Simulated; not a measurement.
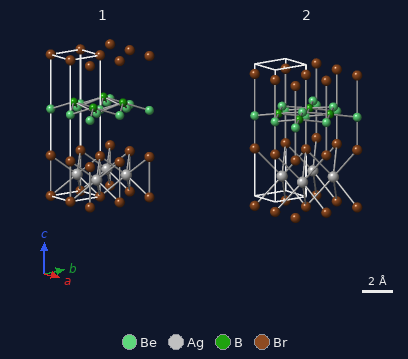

Two geometries of solid Be2AgBBr2 (a generated structure, set up in P3m1) (coarse preliminary run), drawn at one scale. One is the start of a relaxation, the other its converged end. The picture is a ball-and-stick view of the cell of the calculation, repeated 2 × 2 × 1 with one cell outlined, seen slightly off an axis.

All numbers below come from an electronic-structure code, DFT PBE+D3(BJ), scalar-relativistic, plane waves, PAW. Settings: plane-wave cutoff 420 eV; k-point mesh 6 × 6 × 2; occupations gaussian; smearing width 0.1 eV; no spin polarisation; cell and atoms relaxed; force threshold 0.04 eV/Å; at most 70 steps.

Question: Which one is relaxed?

Answer: Structure 2 is the relaxed one. The energy falls by 845 meV per atom in 11 accepted moves (12 points after the start). Largest force component: 7.3 eV/Å at the start, 0.0057 eV/Å at the end. The pressure goes from 25.23 to −0.02 GPa. At 1 point the geometry stayed and the basis and grid were re-selected for the new cell (energy shift of 0.1 meV per atom at most each time). The atom that moves furthest relative to the cell is a Br atom (0.69 Å along −c). Largest moves by element: Br 0.69 Å, Be 0.48 Å, B 0.35 Å, Ag 0.04 Å. Cell: a = b 3.382 → 3.512 Å (+3.9 %), c 9.705 → 9.056 Å (−6.7 %). Volume +0.7 %. Some distances before and after: Br–Br 2.773 → 3.942 Å, Be–Br 3.195 → 2.249 Å, Be–Br 3.736 → 2.865 Å, Ag–Br 2.395 → 2.850 Å. New bonds form, among them: Be–Br (3.20 → 2.25 Å). Among the angles between lasting bonds that change: Be–B–Be 144.2° → 178.5°, Br–Ag–Br 70.8° → 88.4°, Br–Ag–Br 89.8° → 76.1°. The space group stays P3m1 (No. 156). The run took 110 s on 1 thread of Intel(R) Xeon(R) Processor @ 2.50GHz (Skylake/Cascade Lake) (shared host), peak memory 0.38 GiB.
